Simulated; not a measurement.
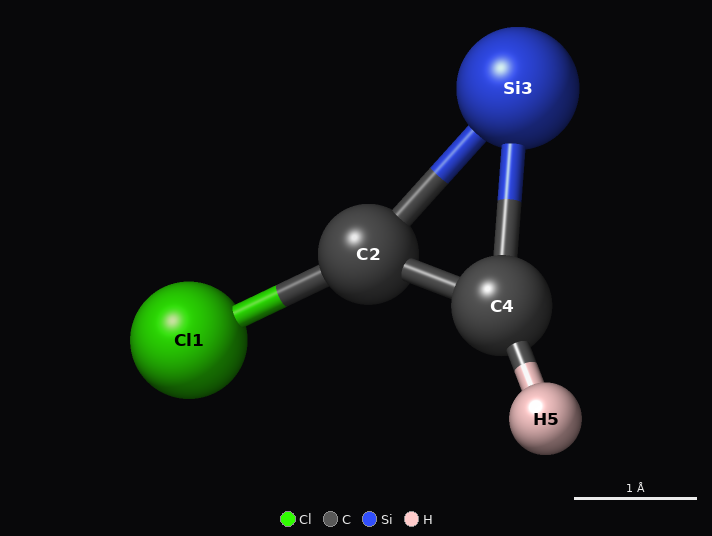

Atoms carry their numbers in the input. The computed structure is the end point of a PBE-D4/def2-SVP optimisation. No frequency run is at hand to confirm it as a minimum.

> What is the dihedral angle Cl1–C2–Si3–C4?

180° in size, that is anti.

The calculation behind this (5 atoms in its input) needed 7 s of wall time on 2 threads of Arm Neoverse V2. The host was shared, and the program was a development build.
